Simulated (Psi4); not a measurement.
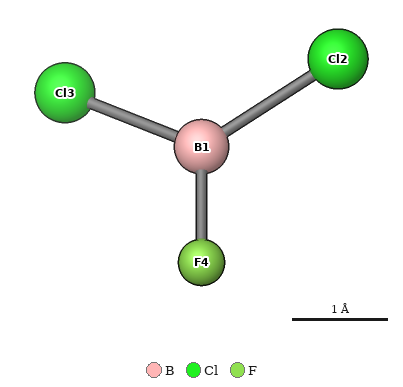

Fig. 1: The structure as given in the input (ball-and-stick view, seen at a tilt; atoms are numbered from 1 in the order of the input).

**Excited-state calculation of BCl₂F**

System: BCl₂F, SMILES FB(Cl)Cl.
Method: TDHF/cc-pVTZ, RHF (Psi4 1.11).

The geometry comes from this level: GFN2-xTB.

### Input (bcl2f.dat)
```python
memory 1600 mb

molecule m {
  0 1
  B
  Cl 1 1.711544
  Cl 1 1.711771 2 123.59227
  F 1 1.323134 2 118.20897 3 -179.88509
}

set globals {
  basis    cc-pVTZ
  scf_type pk
  save_jk  true
}

from psi4.driver.procrouting.response.scf_response import tdscf_excitations
energy_value, wavefunction = energy('hf', return_wfn=True)
states = tdscf_excitations(wavefunction, states=3, tda=False)
print_variables()
```

Launched with:
```bash
psi4 -i bcl2f.dat -o bcl2f.out -n 1
```

### Output
```
Psi4 1.11 release

   => Loading Basis Set <=

    Name: CC-PVTZ
    Role: ORBITAL
    Keyword: BASIS

         ---------------------------------------------------------
                                   SCF
                              RHF Reference
                        1 Threads,   1525 MiB Core
         ---------------------------------------------------------

  ==> Geometry <==

    Molecular point group: c1
    Full point group: C1

    Geometry (in Angstrom), charge = 0, multiplicity = 1:

       Center              X                  Y                   Z               Mass
    ------------   -----------------  -----------------  -----------------  -----------------
         B            0.000444510442    -0.277253566351    -0.148581048374    11.009305360000
         CL           0.000444510442    -0.277253566351     1.562962951626    34.968852682000
         CL           0.000444510442     1.148644647039    -1.095668289072    34.968852682000
         F           -0.001893937673    -1.443235882514    -0.774011581696    18.998403162730

  Running in c1 symmetry.

  Rotational constants: A =      0.24383  B =      0.10593  C =      0.07385 [cm^-1]
  Rotational constants: A =   7309.72789  B =   3175.79558  C =   2213.92887 [MHz]
  Nuclear repulsion =  183.247393822153470

  Charge       = 0
  Multiplicity = 1
  Electrons    = 48
  Nalpha       = 24
  Nbeta        = 24

  ==> Algorithm <==

  SCF Algorithm Type is PK.
  DIIS enabled.
  MOM disabled.
  Fractional occupation disabled.
  Guess Type is SAD.
  Energy threshold   = 1.00e-06
  Density threshold  = 1.00e-06
  Integral threshold = 1.00e-12

  ==> Primary Basis <==

  Basis Set: CC-PVTZ
    Blend: CC-PVTZ
    Number of shells: 44
    Number of basis functions: 128
    Number of Cartesian functions: 148
    Spherical Harmonics?: true
    Max angular momentum: 3

  ==> Integral Setup <==

  Using in-core PK algorithm.
   Calculation information:
      Number of atoms:                   4
      Number of AO shells:              44
      Number of primitives:            172
      Number of atomic orbitals:       148
      Number of basis functions:       128

      Integral cutoff                 1.00e-12
      Number of threads:                 1

  Performing in-core PK
  Using 68169792 doubles for integral storage.
  We computed 483583 shell quartets total.
  Whereas there are 490545 unique shell quartets.

  ==> DiskJK: Disk-Based J/K Matrices <==

    J tasked:                  Yes
    K tasked:                  Yes
    wK tasked:                  No
    Memory [MiB]:             1144
    Schwarz Cutoff:          1E-12

  Minimum eigenvalue in the overlap matrix is 2.6526658973E-03.
  Reciprocal condition number of the overlap matrix is 5.6787667029E-04.
    Using symmetric orthogonalization.

  ==> Pre-Iterations <==

  SCF Guess: Superposition of Atomic Densities via on-the-fly atomic UHF (no occupation information).

   -------------------------
    Irrep   Nso     Nmo
   -------------------------
     A        128     128
   -------------------------
    Total     128     128
   -------------------------

  ==> Iterations <==

                        Total Energy        Delta E     RMS |[F,P]|

   @RHF iter SAD: -1042.93923033930264   -1.04294e+03   0.00000e+00
   @RHF iter   1: -1043.31062042292820   -3.71390e-01   2.70174e-03 DIIS/ADIIS
   @RHF iter   2: -1043.34233990576695   -3.17195e-02   1.69075e-03 DIIS/ADIIS
   @RHF iter   3: -1043.35563196638259   -1.32921e-02   2.00846e-04 DIIS/ADIIS
   @RHF iter   4: -1043.35629332372423   -6.61357e-04   7.23767e-05 DIIS
   @RHF iter   5: -1043.35640628881242   -1.12965e-04   2.00030e-05 DIIS
   @RHF iter   6: -1043.35641405265415   -7.76384e-06   6.15137e-06 DIIS
   @RHF iter   7: -1043.35641461416299   -5.61509e-07   1.47269e-06 DIIS
   @RHF iter   8: -1043.35641465594153   -4.17785e-08   3.69034e-07 DIIS
  Energy and wave function converged.

  ==> Post-Iterations <==

    Orbital Energies [Eh]
    ---------------------

    Doubly Occupied:

       1A   -104.860497     2A   -104.860463     3A    -26.332218
       4A    -10.588528     5A    -10.588487     6A     -8.055201
       7A     -8.055161     8A     -8.053848     9A     -8.053808
      10A     -8.053575    11A     -8.053536    12A     -7.770449
      13A     -1.648145    14A     -1.166929    15A     -1.128686
      16A     -0.809117    17A     -0.728517    18A     -0.709206
      19A     -0.666848    20A     -0.568985    21A     -0.529123
      22A     -0.514280    23A     -0.487999    24A     -0.474305

    Virtual:

      25A      0.110911    26A      0.165446    27A      0.220915
      28A      0.237968    29A      0.261254    30A      0.268262
      31A      0.305575    32A      0.372640    33A      0.423025
      34A      0.440440    35A      0.451414    36A      0.499387
      37A      0.506783    38A      0.533618    39A      0.534057
      40A      0.538520    41A      0.612719    42A      0.624898
      43A      0.665466    44A      0.759726    45A      0.778612
      46A      0.780358    47A      0.834022    48A      0.861819
      49A      0.901976    50A      0.973736    51A      0.997922
      52A      1.070174    53A      1.079982    54A      1.082161
      55A      1.170939    56A      1.174467    57A      1.272908
      58A      1.347664    59A      1.489867    60A      1.521380
      61A      1.672467    62A      1.707370    63A      1.825936
      64A      1.852536    65A      1.872563    66A      1.936301
      67A      1.965039    68A      1.977211    69A      2.021952
      70A      2.065077    71A      2.134803    72A      2.170040
      73A      2.186780    74A      2.240147    75A      2.255922
      76A      2.262208    77A      2.277218    78A      2.307038
      79A      2.334915    80A      2.358721    81A      2.363812
      82A      2.378464    83A      2.382660    84A      2.385521
      85A      2.416874    86A      2.425174    87A      2.486895
      88A      2.512733    89A      2.516123    90A      2.563108
      91A      2.579340    92A      2.587380    93A      2.613137
      94A      2.747308    95A      2.775204    96A      2.787973
      97A      2.795436    98A      2.922727    99A      2.969887
     100A      3.030336   101A      3.210410   102A      3.304576
     103A      3.343812   104A      3.343828   105A      3.349364
     106A      3.409694   107A      3.679207   108A      3.771014
     109A      3.821682   110A      5.283500   111A      5.411828
     112A      5.462649   113A      5.961310   114A      6.036960
     115A      7.366618   116A      7.371123   117A      7.451429
     118A      7.477293   119A      7.571719   120A      7.576772
     121A      7.773792   122A      8.021261   123A      8.941149
     124A      8.995754   125A      9.364070   126A      9.471589
     127A      9.494510   128A     12.097995

    Final Occupation by Irrep:
              A
    DOCC [    24 ]
    NA   [    24 ]
    NB   [    24 ]

  @RHF Final Energy: -1043.35641465594153

   => Energetics <=

    Nuclear Repulsion Energy =            183.2473938221534695
    One-Electron Energy =               -1807.6917254083905391
    Two-Electron Energy =                 581.0879169302954779
    Total Energy =                      -1043.3564146559415349

Computation Completed

Properties will be evaluated at   0.000000,   0.000000,   0.000000 [a0]

Properties computed using the SCF density matrix

 Multipole Moments:

 ------------------------------------------------------------------------------------
     Multipole            Electronic (a.u.)      Nuclear  (a.u.)        Total (a.u.)
 ------------------------------------------------------------------------------------

 L = 1.  Multiply by 2.5417464519 to convert [e a0] to [Debye]
 Dipole X            :          0.0006535            0.0005489            0.0012024
 Dipole Y            :         -0.6486387            0.8281868            0.1795482
 Dipole Z            :         -0.3471981            0.4440852            0.0968872
 Magnitude           :                                                    0.2040248

 ------------------------------------------------------------------------------------

	total time  =         12 seconds =       0.20 minutes

******************************************************************************************
**********                               WARNING                                **********
**********       The names of excited state variables changed between 1.5       **********
**********     and 1.6. For a quick solution, remove the symmetry specifier     **********
**********   from the variable name. For full details, see 'Notes on Psivars'   **********
**********                        in the documentation.                         **********
******************************************************************************************

         ---------------------------------------------------------
                         TDSCF excitation energies
         ---------------------------------------------------------

  ==> Options <==

     Residual threshold  : 1.0000e-04
     Initial guess       : denominators
     Reference           : RHF
     Solver type         : RPA (Hamiltonian)

  ==> Requested Excitations <==

      3 singlet states with A symmetry

  ==> Seeking the lowest 3 singlet states with A symmetry

                        Generalized Hamiltonian Solver

  ==> Options <==

    Max number of iterations        = 60
    Eigenvector tolerance           = 1.0000e-04
    Max number of expansion vectors = 600

  => Iterations <=
                              Max[D[value]]     Max[|R|]   # vectors
  HamiltonianSolver iter   1:   3.77692e-01  2.63332e-01     12
  HamiltonianSolver iter   2:   2.58227e-02  1.03496e-01     18
  HamiltonianSolver iter   3:   2.44193e-03  4.39954e-02     24
  HamiltonianSolver iter   4:   3.02205e-04  1.43443e-02     30
  HamiltonianSolver iter   5:   3.73678e-05  7.61955e-03     36
  HamiltonianSolver iter   6:   1.11937e-05  4.29957e-03     42
  HamiltonianSolver iter   7:   2.38182e-06  1.65075e-03     48
  HamiltonianSolver iter   8:   3.42814e-07  7.26874e-04     54
  HamiltonianSolver iter   9:   2.81417e-08  2.26012e-04     58
  HamiltonianSolver iter  10:   1.54170e-09  6.50926e-05     60      Converged

******************************************************************************************
**********                               WARNING                                **********
**********  Length-gauge rotatory strengths are **NOT** gauge-origin invariant  **********
******************************************************************************************

                                    Excitation Energy         Total Energy        Oscillator Strength             Rotatory Strength
     #   Sym: GS->ES (Trans)        au              eV              au          au (length)    au (velocity)    au (length)    au (velocity)
    ---- -------------------- --------------- --------------- --------------- --------------- --------------- --------------- ---------------
     1        A->A (1 A)       0.31463         8.56146        -1043.04179      0.0000          0.0000         -0.0000         -0.0000
     2        A->A (1 A)       0.34897         9.49584        -1043.00745      0.0021          0.0027          0.0000          0.0000
     3        A->A (1 A)       0.34907         9.49879        -1043.00734      0.1654          0.1609         -0.0000         -0.0000

Contributing excitations and de-excitations
Only contributions with abs(coeff) > 1.00e-01 will be printed:

Excited State    1 (1 A):   0.31463 au   144.82 nm f = 0.0000
  Sums of squares: Xssq =  1.001670e+00; Yssq =  1.670026e-03; Xssq - Yssq =  1.000000e+00
     24a  ->  25a     0.976002 (95.258%)
     24a  ->  30a    -0.149438 ( 2.233%)

Excited State    2 (1 A):   0.34897 au   130.57 nm f = 0.0021
  Sums of squares: Xssq =  1.001484e+00; Yssq =  1.483714e-03; Xssq - Yssq =  1.000000e+00
     22a  ->  25a    -0.971232 (94.329%)
     22a  ->  30a     0.156626 ( 2.453%)
     24a  ->  34a    -0.104053 ( 1.083%)

Excited State    3 (1 A):   0.34907 au   130.53 nm f = 0.1654
  Sums of squares: Xssq =  1.003872e+00; Yssq =  3.872351e-03; Xssq - Yssq =  1.000000e+00
     20a  ->  29a    -0.108665 ( 1.181%)
     23a  ->  25a     0.952128 (90.655%)
     23a  ->  30a    -0.153689 ( 2.362%)
     24a  ->  28a    -0.105916 ( 1.122%)
     24a  ->  29a    -0.103970 ( 1.081%)

******************************************************************************************
**********                               WARNING                                **********
**********       The names of excited state variables changed between 1.5       **********
**********     and 1.6. For a quick solution, remove the symmetry specifier     **********
**********   from the variable name. For full details, see 'Notes on Psivars'   **********
**********                        in the documentation.                         **********
******************************************************************************************

  Variable Map:
  ----------------------------------------------------------------------------
  "CURRENT ENERGY"           =>   -1043.356414655942
  "CURRENT REFERENCE ENERGY" =>   -1043.356414655942
  "DD SOLVATION ENERGY"      =>       0.000000000000
  "HF KINETIC ENERGY"        =>    1043.382656626556
  "HF POTENTIAL ENERGY"      =>   -2086.739071282497
  "HF TOTAL ENERGY"          =>   -1043.356414655942
  "HF VIRIAL RATIO"          =>       1.999974849140
  "NUCLEAR REPULSION ENERGY" =>     183.247393822153
  "ONE-ELECTRON ENERGY"      =>   -1807.691725408391
  "PCM POLARIZATION ENERGY"  =>       0.000000000000
  "PE ENERGY"                =>       0.000000000000
  "SCF ITERATION ENERGY"     =>   -1043.356414655942
  "SCF ITERATIONS"           =>       8.000000000000
  "SCF TOTAL ENERGY"         =>   -1043.356414655942
  "TWO-ELECTRON ENERGY"      =>     581.087916930295

  Array Variable Map:
  ----------------------------------------------------------------------------
  "CURRENT DIPOLE"           =>       0.001202407672 ... 0.096887181286 1 by 3
  "SCF DIPOLE"               =>       0.001202407672 ... 0.096887181286 1 by 3
  "SCF TOTAL ENERGIES"       =>   -1042.939230339303 ... -1043.356414655942 1 by 9

    Psi4 run time: 0:00:36.59
```

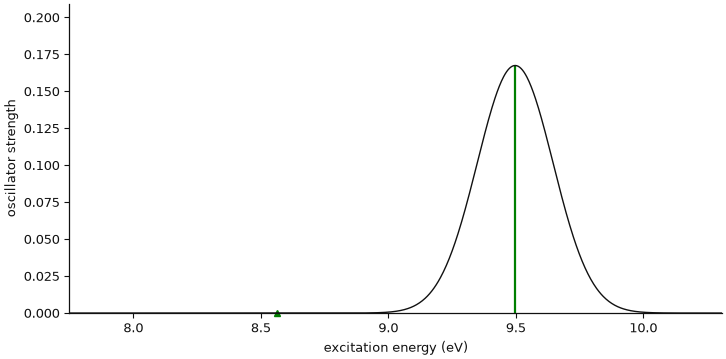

Fig. 2: Computed excitations as sticks (degenerate states added up, dark ones marked on the axis), with a Gaussian envelope of 0.35 eV full width at half maximum, scaled to the tallest. Of the 3 states the lowest lies at 8.56 eV (f = 0.000); the strongest line is at 9.50 eV, or 131 nm (f = 0.167, summed over 2 states that lie within 0.004 eV).

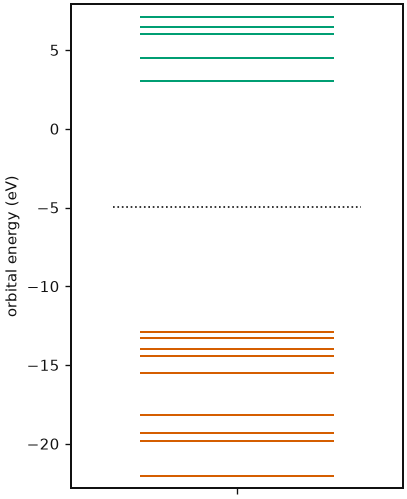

Fig. 3: Orbital energies near the frontier; the dotted line parts filled from empty levels, and levels within 0.02 eV of each other stand side by side. Highest filled −12.91 eV, lowest empty 3.02 eV, 15.93 eV apart.

### Results in brief

| quantity | value |
| --- | --- |
| outcome | converged |
| total energy | −1043.356415 hartree |
| basis functions | 128 |
| HOMO | −12.91 eV |
| LUMO | 3.02 eV |
| dipole moment | 0.52 D |
| lowest excitation | 8.56 eV |
| hardware | 1 thread of AMD EPYC (Zen 3), 24 GiB of memory available, shared host |
| wall time | 38 s |
| peak memory | 0.9 GiB |
